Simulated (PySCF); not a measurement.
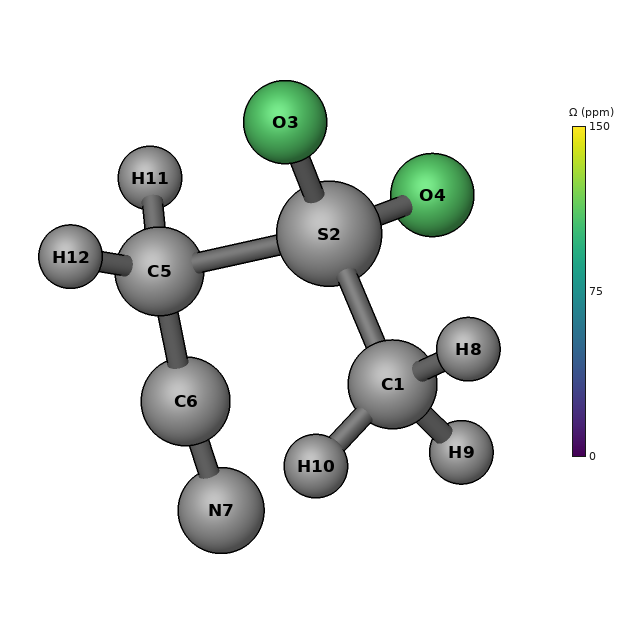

The O atoms are coloured by the span of their shielding tensor. Geometry: a frame of a GFN2-xTB molecular-dynamics simulation, not a minimum. Level of theory: GIAO PBE0/pcSseg-1 NMR shielding, non-relativistic, gas phase (PySCF 2.14.0). Principal shieldings σ11 ≤ σ22 ≤ σ33, span Ω = σ33 − σ11, skew κ = 3(σiso − σ22)/Ω.

Give the shielding tensors of the O atoms.

```csv
atom,σ11,σ22,σ33,σiso,Ω,κ
O3,38.3,78.7,148.1,88.3,109.8,0.26
O4,33.7,108.1,144.5,95.4,110.7,−0.34
```

Shieldings and span in ppm.

The PBE0/pcSseg-1 NMR shielding run behind this (12 atoms in its input) needed 15 s of wall time on one thread of Arm Neoverse V1, with a peak memory of 0.74 GiB. The host was shared, so the time is rough.
